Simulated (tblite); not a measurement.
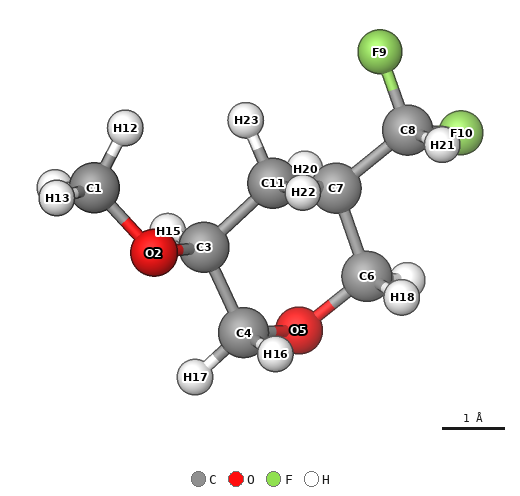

Figure 1. The input geometry (ball-and-stick view, seen at a tilt; atoms are numbered from 1 in the order of the input). Bond lengths as drawn: C–C 1.52 to 1.54 Å, C–F 1.35 to 1.37 Å, C–H 1.08 to 1.11 Å and C–O 1.43 to 1.44 Å.

**C$_{7}$H$_{12}$F$_{2}$O$_{2}$: geometry relaxation (part 1 of 2)**

- system: C$_{7}$H$_{12}$F$_{2}$O$_{2}$
- method: GFN2-xTB geometry optimisation, gas phase (tblite 0.8.0)

Input file:
```
{"job": {"xc": "GFN2-xTB", "basis": "xTB", "kind": "relax"}, "charge": 0, "multiplicity": 1}
C      3.119800     0.683800     0.280200
O      2.157200     0.568900    -0.780400
C      1.062000    -0.277500    -0.435600
C      0.373800    -0.707300    -1.749900
O     -0.796100    -1.495200    -1.477200
C     -1.791200    -0.755300    -0.772200
C     -1.253600    -0.320100     0.589900
C     -2.298700     0.481200     1.344600
F     -1.839300     0.786200     2.578900
F     -3.418000    -0.283400     1.528500
C      0.040200     0.474100     0.434500
H      2.671800     1.191800     1.146800
H      3.942800     1.290000    -0.073800
H      3.497300    -0.297200     0.569300
H      1.395300    -1.163100     0.092300
H      0.113600     0.148100    -2.357600
H      1.068400    -1.323400    -2.326400
H     -2.102600     0.098800    -1.374800
H     -2.657100    -1.405500    -0.644700
H     -1.013800    -1.224700     1.178400
H     -2.593700     1.406200     0.831700
H     -0.165200     1.461100    -0.007400
H      0.482200     0.689500     1.434700
```

The first line tells a small driver script what to run in tblite; the rest is the geometry in Å.

Run on 1 CPU thread, shared host.

Launch command:
```bash
OMP_NUM_THREADS=1 python <driver script> task.json out
```

The program's output:
```
step      E/eV     max force
  0   -1053.41703    1.111
  1   -1053.47946    0.297
  2   -1053.49199    0.294
  3   -1053.50602    0.266
  4   -1053.51423    0.185
  5   -1053.51907    0.115
  6   -1053.52186    0.098
  7   -1053.52393    0.100
  8   -1053.52537    0.087
  9   -1053.52648    0.076
 10   -1053.52752    0.062
 11   -1053.52869    0.084
 12   -1053.52985    0.086
 13   -1053.53075    0.067
 14   -1053.53137    0.048
 15   -1053.53182    0.041
 16   -1053.53220    0.039
 17   -1053.53220    0.039
 18   -1053.53237    0.029
 19   -1053.53261    0.027
 20   -1053.53272    0.029
 21   -1053.53294    0.028
 22   -1053.53307    0.025
 23   -1053.53320    0.022
 24   -1053.53332    0.027
 25   -1053.53344    0.030
 26   -1053.53355    0.025
 27   -1053.53365    0.019
 28   -1053.53376    0.026
 29   -1053.53388    0.028
 30   -1053.53398    0.023
 31   -1053.53406    0.020
 32   -1053.53414    0.019
 33   -1053.53424    0.023
 34   -1053.53435    0.028
 35   -1053.53445    0.021
 36   -1053.53453    0.018
 37   -1053.53459    0.017
 38   -1053.53464    0.023
 39   -1053.53471    0.024
 40   -1053.53477    0.018
 41   -1053.53484    0.018
 42   -1053.53490    0.017
 43   -1053.53496    0.017
 44   -1053.53500    0.014
 45   -1053.53504    0.014
 46   -1053.53509    0.018
 47   -1053.53514    0.018
 48   -1053.53519    0.014
 49   -1053.53524    0.015
 50   -1053.53528    0.015
 51   -1053.53530    0.013
 52   -1053.53532    0.010
 53   -1053.53534    0.009
 54   -1053.53535    0.007
 55   -1053.53536    0.007
 56   -1053.53537    0.006
 57   -1053.53537    0.006
 58   -1053.53538    0.006
 59   -1053.53538    0.006
 60   -1053.53539    0.005
 61   -1053.53539    0.005
 62   -1053.53540    0.006
 63   -1053.53541    0.008
 64   -1053.53541    0.009
 65   -1053.53542    0.010
 66   -1053.53543    0.013
 67   -1053.53545    0.014
 68   -1053.53546    0.011
 69   -1053.53548    0.007
 70   -1053.53548    0.008
 71   -1053.53549    0.011
 72   -1053.53551    0.013
 73   -1053.53552    0.011
 74   -1053.53553    0.009
 75   -1053.53554    0.006
 76   -1053.53555    0.009
 77   -1053.53556    0.010
 78   -1053.53557    0.007
 79   -1053.53558    0.005
 80   -1053.53559    0.005
 81   -1053.53559    0.007
 82   -1053.53560    0.007
 83   -1053.53561    0.005
 84   -1053.53561    0.005
 85   -1053.53561    0.004
```

Trajectory as extended XYZ (Å, eV, eV/Å), 12 frames, from step=0 to step=85:
```
23
Properties=species:S:1:pos:R:3:forces:R:3 step=0 energy=-1053.41703
C     3.1198    0.6838    0.2802   -0.7130   0.1500  -0.2790
O     2.1572    0.5689   -0.7804    0.3440  -0.4170   0.7330
C     1.0620   -0.2775   -0.4356   -0.3140   0.8970  -0.5760
C     0.3738   -0.7073   -1.7499   -0.2890  -0.7380   0.5400
O    -0.7961   -1.4952   -1.4772    0.2170   0.5210   0.0190
C    -1.7912   -0.7553   -0.7722    0.5890  -0.4390  -0.3160
C    -1.2536   -0.3201    0.5899    0.3470  -0.2910   0.1330
C    -2.2987    0.4812    1.3446   -0.0820  -0.4780   0.0830
F    -1.8393    0.7862    2.5789   -0.1450   0.1350   0.0580
F    -3.4180   -0.2834    1.5285    0.1950   0.3340   0.0160
C     0.0402    0.4741    0.4345    0.2620   0.6720   0.5620
H     2.6718    1.1918    1.1468    0.1140  -0.1760  -0.0800
H     3.9428    1.2900   -0.0738    0.0390   0.0860  -0.2760
H     3.4973   -0.2972    0.5693   -0.0340  -0.0890   0.0550
H     1.3953   -1.1631    0.0923    0.2290  -0.3590   0.1620
H     0.1136    0.1481   -2.3576   -0.1090   0.4940  -0.0780
H     1.0684   -1.3234   -2.3264   -0.2020  -0.1450   0.0600
H    -2.1026    0.0988   -1.3748    0.0150   0.3340  -0.0590
H    -2.6571   -1.4055   -0.6447    0.1000  -0.1960  -0.0660
H    -1.0138   -1.2247    1.1784   -0.2240   0.1750  -0.1400
H    -2.5937    1.4062    0.8317   -0.0670   0.0560   0.0800
H    -0.1652    1.4611   -0.0074    0.0260  -0.2620  -0.1430
H     0.4822    0.6895    1.4347   -0.2980  -0.2630  -0.4880
23
Properties=species:S:1:pos:R:3:forces:R:3 step=7 energy=-1053.52393
C     3.1025    0.6801    0.2751   -0.0310  -0.0090  -0.0360
O     2.1657    0.5421   -0.7709   -0.0050  -0.0200   0.0750
C     1.0536   -0.2605   -0.4369   -0.0140   0.0130   0.0390
C     0.3680   -0.7043   -1.7375   -0.0330  -0.0310  -0.0070
O    -0.7810   -1.4790   -1.4862    0.0030   0.0460   0.0130
C    -1.7609   -0.7598   -0.7831    0.0210  -0.0170   0.0080
C    -1.2399   -0.3272    0.5925    0.0350   0.0020   0.0460
C    -2.2947    0.4690    1.3479   -0.0390  -0.0230  -0.0020
F    -1.8559    0.7993    2.5864    0.0150  -0.0020   0.0210
F    -3.4178   -0.2675    1.5344    0.0000  -0.0050   0.0020
C     0.0414    0.4952    0.4407   -0.0130   0.0140   0.0350
H     2.6762    1.1802    1.1524    0.0050   0.0020  -0.0630
H     3.9144    1.2867   -0.1192    0.0010  -0.0100  -0.0280
H     3.4905   -0.2984    0.5827    0.0140   0.0090  -0.0060
H     1.3950   -1.1613    0.0962   -0.0210  -0.0430   0.0420
H     0.1111    0.1809   -2.3357    0.0510   0.0310   0.0210
H     1.0359   -1.3459   -2.3103    0.0620   0.0280  -0.0620
H    -2.0759    0.1218   -1.3623    0.0120   0.0430   0.0060
H    -2.6102   -1.4336   -0.6686   -0.0490  -0.0400  -0.0360
H    -1.0249   -1.2305    1.1742    0.0190   0.0040   0.0060
H    -2.5913    1.4000    0.8421    0.0070   0.0300  -0.0310
H    -0.1744    1.4587   -0.0342   -0.0020  -0.0820   0.0290
H     0.4677    0.6812    1.4302   -0.0360   0.0610  -0.0710
23
Properties=species:S:1:pos:R:3:forces:R:3 step=15 energy=-1053.53182
C     3.1034    0.6762    0.2666    0.0070  -0.0010  -0.0050
O     2.1582    0.5234   -0.7655    0.0340  -0.0090   0.0130
C     1.0482   -0.2739   -0.4214    0.0120   0.0240   0.0020
C     0.3740   -0.7014   -1.7323   -0.0200  -0.0020  -0.0050
O    -0.7786   -1.4719   -1.4968   -0.0200   0.0280  -0.0090
C    -1.7567   -0.7612   -0.7826    0.0040   0.0050   0.0190
C    -1.2416   -0.3375    0.6010    0.0240   0.0100   0.0210
C    -2.2972    0.4643    1.3504   -0.0260  -0.0110   0.0010
F    -1.8615    0.8003    2.5892    0.0180  -0.0160   0.0050
F    -3.4241   -0.2643    1.5374   -0.0140  -0.0190  -0.0040
C     0.0335    0.4920    0.4439    0.0080   0.0100  -0.0020
H     2.6810    1.1892    1.1372    0.0290   0.0050  -0.0140
H     3.9089    1.2781   -0.1478    0.0100  -0.0010  -0.0040
H     3.4982   -0.2966    0.5828    0.0060   0.0080   0.0130
H     1.3790   -1.1768    0.1174   -0.0020   0.0080   0.0040
H     0.1353    0.1999   -2.3143   -0.0250   0.0200   0.0150
H     1.0469   -1.3252   -2.3209    0.0250  -0.0170   0.0220
H    -2.0643    0.1351   -1.3446   -0.0010   0.0020  -0.0160
H    -2.6089   -1.4366   -0.6909   -0.0230   0.0020   0.0160
H    -1.0201   -1.2364    1.1862   -0.0130  -0.0110  -0.0070
H    -2.5854    1.3957    0.8389    0.0000   0.0090  -0.0250
H    -0.1909    1.4423   -0.0498   -0.0060  -0.0340  -0.0120
H     0.4579    0.7123    1.4261   -0.0290  -0.0120  -0.0270
23
Properties=species:S:1:pos:R:3:forces:R:3 step=23 energy=-1053.53320
C     3.1100    0.6758    0.2656   -0.0010   0.0040   0.0010
O     2.1633    0.5204   -0.7649    0.0020  -0.0060   0.0130
C     1.0495   -0.2728   -0.4204    0.0010   0.0030   0.0190
C     0.3724   -0.6989   -1.7306   -0.0050  -0.0060   0.0110
O    -0.7821   -1.4680   -1.4975   -0.0010  -0.0100  -0.0050
C    -1.7599   -0.7587   -0.7819    0.0090  -0.0050  -0.0030
C    -1.2424   -0.3386    0.6008    0.0190   0.0050   0.0000
C    -2.2989    0.4617    1.3498   -0.0020  -0.0110  -0.0010
F    -1.8612    0.7947    2.5887   -0.0070   0.0040   0.0030
F    -3.4251   -0.2684    1.5355   -0.0070  -0.0030  -0.0020
C     0.0321    0.4912    0.4422    0.0060   0.0170   0.0040
H     2.6907    1.1945    1.1338    0.0110   0.0100  -0.0030
H     3.9156    1.2759   -0.1520    0.0060  -0.0180  -0.0080
H     3.5040   -0.2953    0.5892    0.0010   0.0100  -0.0070
H     1.3786   -1.1751    0.1198    0.0010  -0.0100   0.0040
H     0.1308    0.2046   -2.3092    0.0140  -0.0090   0.0000
H     1.0484   -1.3255   -2.3133   -0.0110   0.0110  -0.0160
H    -2.0659    0.1377   -1.3453   -0.0130   0.0010   0.0040
H    -2.6130   -1.4330   -0.6859   -0.0080   0.0060  -0.0140
H    -1.0231   -1.2396    1.1837   -0.0020  -0.0030  -0.0060
H    -2.5857    1.3928    0.8355   -0.0030  -0.0030   0.0110
H    -0.1953    1.4367   -0.0575   -0.0060   0.0040  -0.0030
H     0.4525    0.7148    1.4241   -0.0050   0.0100  -0.0020
23
Properties=species:S:1:pos:R:3:forces:R:3 step=30 energy=-1053.53398
C     3.1175    0.6763    0.2651   -0.0030  -0.0060  -0.0070
O     2.1658    0.5161   -0.7601   -0.0010   0.0130  -0.0190
C     1.0499   -0.2740   -0.4145    0.0050   0.0000  -0.0060
C     0.3723   -0.6992   -1.7266   -0.0030   0.0040   0.0000
O    -0.7848   -1.4662   -1.4978    0.0060  -0.0040  -0.0050
C    -1.7628   -0.7566   -0.7825    0.0070  -0.0020  -0.0130
C    -1.2428   -0.3386    0.6000   -0.0060  -0.0030  -0.0040
C    -2.3013    0.4571    1.3504   -0.0040  -0.0010   0.0050
F    -1.8662    0.7890    2.5904   -0.0060  -0.0040   0.0100
F    -3.4266   -0.2755    1.5321   -0.0020  -0.0010   0.0040
C     0.0303    0.4940    0.4421   -0.0040   0.0010  -0.0030
H     2.7064    1.2071    1.1297    0.0040   0.0060  -0.0010
H     3.9265    1.2649   -0.1626   -0.0070  -0.0030  -0.0120
H     3.5093   -0.2928    0.5949   -0.0070  -0.0150   0.0120
H     1.3774   -1.1763    0.1262   -0.0080  -0.0070   0.0140
H     0.1332    0.2056   -2.3035    0.0060   0.0090   0.0020
H     1.0456   -1.3237   -2.3152   -0.0030   0.0020   0.0180
H    -2.0712    0.1397   -1.3448    0.0100   0.0090  -0.0010
H    -2.6185   -1.4286   -0.6889    0.0150  -0.0020   0.0010
H    -1.0223   -1.2428    1.1773    0.0030   0.0060   0.0110
H    -2.5892    1.3891    0.8385   -0.0050  -0.0010   0.0050
H    -0.1995    1.4356   -0.0638    0.0010   0.0060  -0.0070
H     0.4463    0.7266    1.4237    0.0020  -0.0060   0.0000
```

Cost: the GFN2-xTB geometry optimisation behind this (23 atoms in its input) took 1 s of wall time on one thread of Intel Xeon Platinum 8259CL. The machine was shared with other jobs, which can slow a run.
